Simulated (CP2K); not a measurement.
# A workflow on C2H6OSi (SMILES C[SiH2]C=O), part 2 of 3

CP2K 2026.2.

### Step 3. The harmonic vibrations at AM1 (run 2)

The input, molecule.xyz:

```xyz
10

C      5.037506     4.921529     4.925780
Si     5.747979     5.660555     6.417541
C      7.566879     5.990907     6.338299
O      8.330935     5.784382     5.396059
H      5.499120     3.934108     4.686027
H      5.182334     5.570293     4.029264
H      3.939713     4.752492     5.032842
H      5.545440     4.791749     7.577475
H      5.114303     6.947795     6.706547
H      7.988871     6.432183     7.277323
```

The input, molecule.inp:

```
&GLOBAL
  PROJECT molecule
  RUN_TYPE VIBRATIONAL_ANALYSIS
  PRINT_LEVEL LOW
&END GLOBAL

&FORCE_EVAL
  METHOD QUICKSTEP
  &DFT
    ! Quickstep
    &QS
      METHOD AM1
      EPS_DEFAULT 1.0E-10
      &SE
        &COULOMB
          CUTOFF [angstrom] 50
          RC_RANGE [angstrom] 0
        &END COULOMB
        &EXCHANGE
          CUTOFF [angstrom] 50
          RC_RANGE [angstrom] 0
        &END EXCHANGE
      &END SE
    &END QS
    &POISSON
      PERIODIC NONE
      POISSON_SOLVER ANALYTIC
    &END POISSON
    ! SCF settings
    &SCF
      SCF_GUESS ATOMIC
      EPS_SCF 1.0E-08
      MAX_SCF 80
      &DIAGONALIZATION
        ALGORITHM STANDARD
      &END DIAGONALIZATION
      &MIXING
        METHOD DIRECT_P_MIXING
        ALPHA 0.4
      &END MIXING
    &END SCF
    ! extra output
    &PRINT
      &MOMENTS
        PERIODIC F
        REFERENCE COM
        MAX_MOMENT 1
      &END MOMENTS
      &MULLIKEN OFF
      &END MULLIKEN
      &HIRSHFELD OFF
      &END HIRSHFELD
    &END PRINT
  &END DFT
  &SUBSYS
    ! vacuum box
    &CELL
      ABC 12.4 11 11.5
      PERIODIC NONE
    &END CELL
    &TOPOLOGY
      COORD_FILE_NAME molecule.xyz
      COORD_FILE_FORMAT XYZ
      &CENTER_COORDINATES
      &END CENTER_COORDINATES
    &END TOPOLOGY
  &END SUBSYS
&END FORCE_EVAL

! normal modes by finite differences
&VIBRATIONAL_ANALYSIS
  DX 0.01
  INTENSITIES T
  NPROC_REP 1
  &PRINT
    &PROGRAM_RUN_INFO ON
    &END PROGRAM_RUN_INFO
  &END PRINT
&END VIBRATIONAL_ANALYSIS
```

Command:

```console
OMP_NUM_THREADS=1 cp2k.psmp -i molecule.inp -o molecule.out
```

Standard output (excerpt; [...] marks lines left out):

```text
CP2K| version string:                                       CP2K version 2026.2
[...]
 GLOBAL| Method name                                                        CP2K
[...]
 GLOBAL| Run type                                           VIBRATIONAL_ANALYSIS
[...]
                             - Atoms:                                         10
[...]
                             - Spherical basis functions:                     22
[...]
  Dipole moment [Debye]
    X=    0.00245420 Y=    0.00277846 Z=    0.00143546     Total=     0.00397536
 VIB|
[...]
 VIB|Frequency (cm^-1)  1.8989860366E+01    6.1672470635E+01    1.3848295137E+02
 VIB|IR int (KM/Mole)   3.2136512427E+00    1.9440089394E+00    3.3807998975E+00
[...]
 VIB|Frequency (cm^-1)  2.2337942053E+03    2.2364110322E+03    3.0258019717E+03
 VIB|IR int (KM/Mole)   6.5293660255E-01    1.0308132460E+00    2.2520112285E+01
[...]
 VIB|Frequency (cm^-1)  3.0551405196E+03    3.0568860939E+03    3.1629641805E+03
 VIB|IR int (KM/Mole)   1.7313026500E+01    1.4532014927E+01    5.5996168063E+00
[...]
```

Wall time 2.2 s (1 thread of Arm Neoverse V2, shared host).

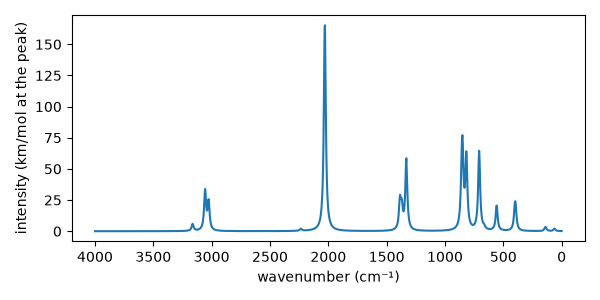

Harmonic infrared spectrum, unscaled, lines broadened by 10 cm⁻¹.

(Part 2 of 3 ends here.)
